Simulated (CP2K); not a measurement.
**RM1 run of C3H6S (SMILES C=C(C)S)**

Aim: the vertical electron affinity of C3H6S at RM1, from 2 runs. 

The calculation is run with CP2K 2026.2.

1 further run of the same task is left out (set aside as unsound or not needed).

### 1 The molecule

C3H6S: 10 atoms, total charge 0, spin state singlet. As SMILES, `C=C(C)S`. The shape is that of a GFN2-xTB optimisation. This is one conformer, not always the lowest.

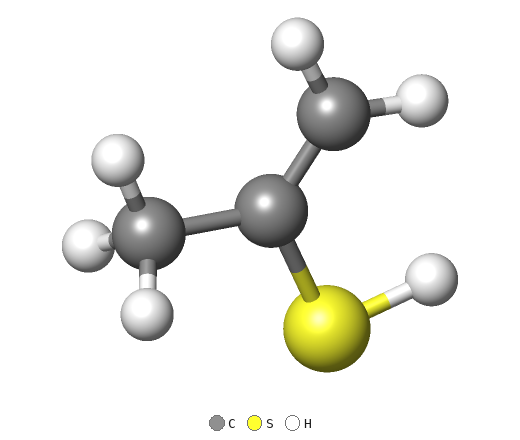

The structure, seen from a chosen angle (carbon grey, sulfur yellow, hydrogen white).

### 2 Energy and forces at RM1

molecule.xyz

```xyz
10

C     -0.564160     1.198300    -0.009030
C      0.084140     0.055670    -0.172230
C      0.034070    -1.099290     0.772010
S      1.124050    -0.255030    -1.577530
H     -0.503880     2.008060    -0.715360
H     -1.186860     1.357690     0.854000
H     -0.352470    -1.982280     0.263590
H      1.035910    -1.334800     1.128840
H     -0.602120    -0.870890     1.622850
H      0.931330     0.922580    -2.167150
```

job.py

```python
import numpy as np
from ase.io import read
from ase.calculators.cp2k import CP2K

atoms = read("molecule.xyz")
atoms.set_cell([18.3, 20.0, 19.8])
atoms.center()
template = """
&FORCE_EVAL
   METHOD QS
   &DFT
      &QS
         METHOD RM1
         EPS_DEFAULT 1.0E-10
         &SE
            &COULOMB
               CUTOFF [angstrom] 50
               RC_RANGE [angstrom] 0
            &END COULOMB
            &EXCHANGE
               CUTOFF [angstrom] 50
               RC_RANGE [angstrom] 0
            &END EXCHANGE
         &END SE
      &END QS
      &POISSON
         PERIODIC NONE
         POISSON_SOLVER ANALYTIC
      &END POISSON
      &SCF
         SCF_GUESS ATOMIC
         EPS_SCF 1.0E-06
         MAX_SCF 40
         &OT
            MINIMIZER CG
            PRECONDITIONER FULL_ALL
         &END OT
         &OUTER_SCF
            EPS_SCF 1.0E-06
            MAX_SCF 8
         &END OUTER_SCF
      &END SCF
      &PRINT
         &MOMENTS
            PERIODIC F
            REFERENCE COM
            MAX_MOMENT 1
         &END MOMENTS
         &MO_CUBES
            NLUMO 5
            NHOMO -1
            WRITE_CUBE F
         &END MO_CUBES
         &HIRSHFELD OFF
         &END HIRSHFELD
      &END PRINT
   &END DFT
   &SUBSYS
   &END SUBSYS
&END FORCE_EVAL
"""
cp2k = CP2K(command="cp2k.psmp -s", label="qs", inp=template, basis_set=None, basis_set_file=None, potential_file=None, pseudo_potential=None, xc=None, cutoff=None, max_scf=None, charge=None, uks=False,
            force_eval_method=None, print_level="LOW", poisson_solver=None, stress_tensor=False)
atoms.calc = cp2k
e = atoms.get_potential_energy()
f = atoms.get_forces()
print(f"energy = {e:.6f} eV")
print("forces (eV/angstrom):")
for s, v in zip(atoms.get_chemical_symbols(), f):
    print(f"{s:2s} {v[0]:10.5f} {v[1]:10.5f} {v[2]:10.5f}")
```

Run with:

```console
$ OMP_NUM_THREADS=1 python job.py
```

The log of the run:

```text
energy = -648.913736 eV
forces (eV/angstrom):
C     0.16834   -0.42221    0.04746
C     0.44911   -0.54128   -0.31098
C     0.10398    0.78281   -0.76453
S    -0.37479    0.08175    0.52789
H    -0.13860    0.35149   -0.03997
H    -0.25864    0.30355    0.17862
H    -0.17514   -0.33376   -0.04414
H     0.28620   -0.13247    0.23997
H    -0.20230   -0.11750    0.41009
H     0.14183    0.02762   -0.24440
```

qs.out:

```text
CP2K| version string:                                       CP2K version 2026.2
 CP2K| Input file name                                                    qs.inp

[... 22 lines left out ...]
 *** WARNING in qs_kind_types.F:2264 :: Information provided in the input ***
[... 84 lines left out ...]
  Heat of formation [kcal/mol]:                                11.66439002995950
[... 20 lines left out ...]
  *** SCF run converged in     6 steps ***
[... 11 lines left out ...]
  outer SCF iter =    2 RMS gradient =   0.50E-06 energy =        -23.8471420283
[... 3 lines left out ...]
 SE_DIPOLE| Moment [a.u.]           0.27399315      -0.24924319      -0.24033773
[... 3 lines left out ...]
 *** WARNING in qs_scf_post_se.F:140 :: Printing of MO cube files not ***
[... 28 lines left out ...]
 -------------------------------------------------------------------------------
```

Run time: 2.1 s. Hardware: 1 thread of Arm Neoverse N1, shared host; peak memory 0.14 GiB.

### 3 The doublet anion, same level

molecule.xyz is that of step 2.

job.py

```python
import numpy as np
from ase.io import read
from ase.calculators.cp2k import CP2K

atoms = read("molecule.xyz")
atoms.set_cell([18.3, 20.0, 19.8])
atoms.center()
cp2k_input = """
&FORCE_EVAL
 METHOD QS
 &DFT
  CHARGE -1
  MULTIPLICITY 2
  UNRESTRICTED_KOHN_SHAM T
  &QS
   METHOD RM1
   EPS_DEFAULT 1.0E-10
   &SE
    &COULOMB
     CUTOFF [angstrom] 50
     RC_RANGE [angstrom] 0
    &END COULOMB
    &EXCHANGE
     CUTOFF [angstrom] 50
     RC_RANGE [angstrom] 0
    &END EXCHANGE
   &END SE
  &END QS
  &POISSON
   PERIODIC NONE
   POISSON_SOLVER ANALYTIC
  &END POISSON
  # self-consistent field
  &SCF
   SCF_GUESS ATOMIC
   EPS_SCF 1.0E-06
   MAX_SCF 100
   ADDED_MOS 8
   &DIAGONALIZATION
    ALGORITHM STANDARD
   &END DIAGONALIZATION
   &MIXING
    METHOD DIRECT_P_MIXING
    ALPHA 0.4
   &END MIXING
  &END SCF
  # extra output
  &PRINT
   &MOMENTS
    PERIODIC F
    REFERENCE COM
    MAX_MOMENT 1
   &END MOMENTS
   &MO ON
    ENERGIES T
    OCCUPATION_NUMBERS T
    NDIGITS 6
    &EACH
     QS_SCF 0
    &END EACH
    ADD_LAST NUMERIC
   &END MO
   &HIRSHFELD OFF
   &END HIRSHFELD
  &END PRINT
 &END DFT
 &SUBSYS
 &END SUBSYS
&END FORCE_EVAL
"""
cp2k = CP2K(command="cp2k.psmp -s", label="molecule", inp=cp2k_input, basis_set=None, basis_set_file=None, potential_file=None, pseudo_potential=None, xc=None, cutoff=None, max_scf=None, charge=None, uks=False,
            force_eval_method=None, print_level="LOW", poisson_solver=None, stress_tensor=False)
atoms.calc = cp2k
print("E / eV:", round(atoms.get_potential_energy(), 6))
forces = atoms.get_forces()
print(np.array2string(forces, precision=5, suppress_small=True))
print("largest force / (eV/A): %.4f" % np.linalg.norm(forces, axis=1).max())
```

Run with:

```console
$ OMP_NUM_THREADS=1 python job.py
```

The log of the run:

```text
E / eV: -648.431751
[[-0.15303 -0.13689  0.33948]
 [-0.06463 -1.11837  0.93513]
 [-0.14247  0.97784 -0.52127]
 [ 0.36195  0.28679 -0.79107]
 [-0.12543  0.21018  0.04592]
 [-0.30867  0.38536  0.1953 ]
 [-0.14872 -0.28271 -0.03478]
 [ 0.24245 -0.1133   0.20545]
 [-0.25047 -0.2451   0.58216]
 [ 0.58903  0.0362  -0.95632]]
largest force / (eV/A): 1.4592
```

molecule.out:

```text
CP2K| version string:                                       CP2K version 2026.2
 CP2K| Input file name                                              molecule.inp

[... 19 lines left out ...]
 *** WARNING in qs_kind_types.F:2264 :: Information provided in the input ***
[... 66 lines left out ...]
  Step     Update method      Time    Convergence         Total energy    Change
[... 40 lines left out ...]
  Total energy [eV]:                                         -648.43175112176971
[... 28 lines left out ...]
 SE_DIPOLE| Dipole type                                             non-periodic
[... 1 line left out ...]
 SE_DIPOLE| Moment [Debye]          1.11425574       0.56852537      -2.17360435
[... 25 lines left out ...]
 dbcsr_finalize                    1105 11.1    0.004    0.004    0.014    0.014
[... 2 lines left out ...]
 -------------------------------------------------------------------------------
```

Run time: 1.5 s. Hardware: 1 thread of Arm Neoverse N1, shared host; peak memory 0.14 GiB.

### 4 Outcome

Level: RM1.

| quantity | value |
| --- | --- |
| singlet C3H6S: total energy | -23.84714 Eh |
| singlet C3H6S: dipole moment | 1.12 D |
| singlet C3H6S: heat of formation | 11.7 kcal/mol |
| doublet anion: total energy | -23.82943 Eh |
| doublet anion: HOMO energy (highest over α and β) | -0.09 eV |
| doublet anion: LUMO energy (lowest over α and β) | 7.42 eV |
| doublet anion: heat of formation | 22.8 kcal/mol |
| vertical electron affinity (to the doublet anion) | -0.482 eV |

What this shows: The anion lies 0.48 eV (46.5 kJ/mol) above the neutral: the electron isn't bound at this level.
